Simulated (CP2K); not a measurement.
# SiSbH5 (SbH2(SiH3)) at PM6

What is the vertical electron affinity of SiSbH5 (SbH2(SiH3)) at PM6? 

The calculation is run with CP2K 2026.2.

3 further runs of the same task are left out: 2 that didn't finish, 1 set aside as unsound or not needed.

**1. Starting point**

SiSbH5 has 7 atoms, charge 0, and is taken as a singlet. SMILES: `[H][Sb]([H])[SiH3]`. The shape comes from GFN2-xTB, which is rough for such elements, and wasn't checked as a minimum.

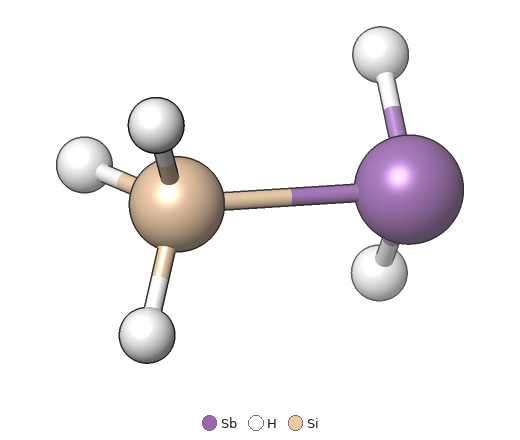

Viewed from a chosen angle; antimony purple, hydrogen white, silicon light orange.

**2. Energy and forces at PM6**

The input, molecule.xyz:

```xyz
7

Sb     0.597850     1.098380     1.155690
H      1.971330     1.047760     0.168440
H     -0.060380     2.246590     0.101670
Si    -0.451710    -0.784440    -0.176280
H     -0.495060    -0.611890    -1.626310
H     -1.828920    -0.967870     0.281020
H      0.266890    -2.028520     0.095770
```

The input, molecule.inp:

```
&GLOBAL
  PROJECT_NAME molecule
  RUN_TYPE ENERGY_FORCE
  PRINT_LEVEL MEDIUM
&END
&FORCE_EVAL
  METHOD QUICKSTEP
  &DFT
    CHARGE 0
    MULTIPLICITY 1
    &QS
      METHOD PM6
      EPS_DEFAULT 1.0E-10
      &SE
        &COULOMB
          CUTOFF [angstrom] 50
          RC_RANGE [angstrom] 0
        &END
        &EXCHANGE
          CUTOFF [angstrom] 50
          RC_RANGE [angstrom] 0
        &END
      &END
    &END
    &POISSON
      PERIODIC NONE
      POISSON_SOLVER ANALYTIC
    &END
    &SCF
      SCF_GUESS ATOMIC
      EPS_SCF 1.0E-06
      MAX_SCF 40
      &OT ON
        MINIMIZER DIIS
        PRECONDITIONER FULL_SINGLE_INVERSE
      &END
      &OUTER_SCF
        EPS_SCF 1.0E-06
        MAX_SCF 8
      &END
    &END
    # extra output
    &PRINT
      &MOMENTS
        PERIODIC F
        REFERENCE COM
        MAX_MOMENT 1
      &END
      &MO_CUBES
        NLUMO 5
        NHOMO -1
        WRITE_CUBE F
      &END
      &HIRSHFELD OFF
      &END
    &END
  &END
  # structure
  &SUBSYS
    # vacuum box
    &CELL
      ABC [angstrom] 19.8 20.3 18.8
      PERIODIC NONE
    &END
    &TOPOLOGY
      COORD_FILE_NAME molecule.xyz
      COORD_FILE_FORMAT XYZ
      &CENTER_COORDINATES
      &END
    &END
  &END
  &PRINT
    &FORCES ON
    &END
  &END
&END
```

Started as:

```sh
$ OMP_NUM_THREADS=1 cp2k.psmp molecule.inp > molecule.out
```

The log of the run:

```text
CP2K| version string:                                       CP2K version 2026.2
[...]
 GLOBAL| Method name                                                        CP2K
[...]
 GLOBAL| Run type                                                   ENERGY_FORCE
[...]
                             - Atoms:                                          7
[...]
                             - Spherical basis functions:                     23
[...]
 Number of electrons:                                                         14
[...]
     1 OT DIIS     0.80E-01    0.0     0.21381041        -7.4381090577 -7.44E+00
[...]
    13 OT DIIS     0.80E-01    0.0     0.00000071        -9.8146397064 -1.43E-10
  *** SCF run converged in    13 steps ***
  Core-core repulsion energy [eV]:                            387.18046968140334
  Core Hamiltonian energy [eV]:                              -385.91268070905659
  Two-electron integral energy [eV]:                         -536.67543487451928
  Electronic energy [eV]:                                    -654.25039814631623
  Total energy [eV]:                                         -267.06992846491283
  Atomic reference energy [eV]:                               266.91939845726324
  Heat of formation [kcal/mol]:                                -3.47130471657104
[...]
 SE_DIPOLE| Moment [Debye]         -0.85917266      -1.47924555       0.16350871
 SE_DIPOLE| Derivative [a.u.]       0.00000000       0.00000000       0.00000000
 *** WARNING in qs_scf_post_se.F:140 :: Printing of MO cube files not ***
 *** implemented for Semi-Empirical method.                           ***
 ENERGY| Total FORCE_EVAL ( QS ) energy [hartree]             -9.814639706426178
 FORCES| Atomic forces [hartree/bohr]
 FORCES|   Atom     x               y               z               |f|
 FORCES|      1  1.60855073E-03  2.25710631E-03  5.93609157E-07   2.77163574E-03
 FORCES|      2  1.61193050E-02 -1.81261937E-03  6.04478375E-04   1.62321588E-02
 FORCES|      3 -9.61427989E-03  1.30909804E-02 -1.93613111E-04   1.62433257E-02
 FORCES|      4  3.12998088E-03  7.01694784E-03  1.33788154E-02   1.54281249E-02
 FORCES|      5 -7.51024507E-04  7.72392687E-04 -1.46896842E-02   1.47291361E-02
 FORCES|      6 -1.61025067E-02 -5.49868934E-03  1.14227351E-03   1.70537707E-02
 FORCES|      7  5.60997441E-03 -1.58261185E-02 -2.42863567E-04   1.67927610E-02
 FORCES| Sum    -1.38777878E-17  2.22044605E-16  2.23779328E-16
 FORCES| Total atomic force                                       3.15552828E-16
[...]
```

Run time: 1.3 s. Hardware: 1 thread of Intel Xeon 6975P-C (Granite Rapids), shared host; peak memory 0.19 GiB.

**3. The doublet anion**

molecule.xyz is that of step 2.

The input, gas.inp:

```
&GLOBAL
 PROJECT_NAME gas
 RUN_TYPE ENERGY_FORCE
 PRINT_LEVEL MEDIUM
&END GLOBAL
&FORCE_EVAL
 METHOD Quickstep
 &DFT
  CHARGE -1
  MULTIPLICITY 2
  UNRESTRICTED_KOHN_SHAM T
  ! Quickstep
  &QS
   METHOD PM6
   EPS_DEFAULT 1.0E-10
   &SE
    &COULOMB
     CUTOFF [angstrom] 50
     RC_RANGE [angstrom] 0
    &END COULOMB
    &EXCHANGE
     CUTOFF [angstrom] 50
     RC_RANGE [angstrom] 0
    &END EXCHANGE
   &END SE
  &END QS
  &POISSON
   PERIODIC NONE
   POISSON_SOLVER ANALYTIC
  &END POISSON
  ! SCF settings
  &SCF
   SCF_GUESS ATOMIC
   EPS_SCF 1.0E-06
   MAX_SCF 150
   ADDED_MOS 2
   &DIAGONALIZATION
    ALGORITHM STANDARD
   &END DIAGONALIZATION
   &MIXING
    METHOD DIRECT_P_MIXING
    ALPHA 0.4
   &END MIXING
  &END SCF
  ! extra output
  &PRINT
   &MOMENTS
    PERIODIC F
    REFERENCE COM
    MAX_MOMENT 1
   &END MOMENTS
   &MO ON
    ENERGIES T
    OCCUPATION_NUMBERS T
    NDIGITS 6
    &EACH
     QS_SCF 0
    &END EACH
    ADD_LAST NUMERIC
   &END MO
   &HIRSHFELD OFF
   &END HIRSHFELD
  &END PRINT
 &END DFT
 ! structure
 &SUBSYS
  &CELL
   ABC 19.8 20.3 18.8
   PERIODIC NONE
  &END CELL
  &TOPOLOGY
   COORD_FILE_NAME molecule.xyz
   COORD_FILE_FORMAT XYZ
   &CENTER_COORDINATES
   &END CENTER_COORDINATES
  &END TOPOLOGY
 &END SUBSYS
 &PRINT
  &FORCES ON
  &END FORCES
 &END PRINT
&END FORCE_EVAL
```

Started as:

```sh
$ OMP_NUM_THREADS=1 cp2k.psmp -i gas.inp -o gas.out
```

The log of the run:

```text
CP2K| version string:                                       CP2K version 2026.2
[...]
 GLOBAL| Method name                                                        CP2K
[...]
 GLOBAL| Run type                                                   ENERGY_FORCE
[...]
                             - Atoms:                                          7
[...]
                             - Spherical basis functions:                     23
[...]
 Number of electrons:                                                          8
[...]
     1 P_Mix/Diag. 0.40E+00    0.0     0.49967221        -5.9052685558 -5.91E+00
[...]
    48 DIIS/Diag.  0.28E-06    0.0     0.00000069        -9.8070208244 -5.64E-11
  *** SCF run converged in    48 steps ***
  Core-core repulsion energy [eV]:                            387.18046968140334
  Core Hamiltonian energy [eV]:                              -409.33735383549333
  Two-electron integral energy [eV]:                         -489.41144797555307
  Electronic energy [eV]:                                    -654.04307782326987
  Total energy [eV]:                                         -266.86260814186653
  Atomic reference energy [eV]:                               266.91939845726324
  Heat of formation [kcal/mol]:                                 1.30961588835520
[...]
 SE_DIPOLE| Moment [Debye]         -2.42940258      -4.37810746      -3.48227664
 SE_DIPOLE| Derivative [a.u.]       0.00000000       0.00000000       0.00000000
 ENERGY| Total FORCE_EVAL ( QS ) energy [hartree]             -9.807020824394376
 FORCES| Atomic forces [hartree/bohr]
 FORCES|   Atom     x               y               z               |f|
 FORCES|      1  7.52705152E-03  1.30732750E-02  2.58185750E-02   2.99026059E-02
 FORCES|      2  1.82833320E-02 -3.97033235E-03 -2.92221416E-03   1.89362906E-02
 FORCES|      3 -1.24545216E-02  1.37182146E-02 -3.99783046E-03   1.89548719E-02
 FORCES|      4  8.68685503E-03  1.63251075E-02  3.69471706E-04   1.84961373E-02
 FORCES|      5 -7.85381292E-03 -1.06559739E-02 -2.21256448E-02   2.57832565E-02
 FORCES|      6 -2.04413885E-02 -7.19473474E-03  2.31772387E-03   2.17941831E-02
 FORCES|      7  6.25248457E-03 -2.12955561E-02  5.39918836E-04   2.22010312E-02
 FORCES| Sum     1.11022302E-16  2.08166817E-16  2.08166817E-17
 FORCES| Total atomic force                                       2.36838995E-16
[...]
```

Wall time 1.2 s (1 thread of Intel Xeon 6975P-C (Granite Rapids), shared host); peak memory 0.19 GiB.

**4. Summary of results**

At PM6:

| quantity | value |
| --- | --- |
| singlet SiSbH5: total energy | -9.81464 Eh |
| singlet SiSbH5: dipole moment | 1.72 D |
| singlet SiSbH5: heat of formation at this unrelaxed shape | -3.5 kcal/mol |
| singlet SiSbH5: largest force on an atom | 0.877 eV/Å |
| doublet anion: total energy | -9.80702 Eh |
| doublet anion: HOMO energy (highest over α and β) | -0.12 eV |
| doublet anion: LUMO energy (lowest over α and β) | 5.44 eV |
| doublet anion: heat of formation at this unrelaxed shape | 1.3 kcal/mol |
| doublet anion: largest force on an atom | 1.538 eV/Å |
| vertical electron affinity (to the doublet anion) | -0.207 eV |

What this shows: The anion lies 0.21 eV (4.8 kcal/mol) above the neutral: the electron isn't bound at this level. The largest force (singlet SiSbH5) is 0.88 eV/Å: the shape isn't a stationary point for this species at this level.
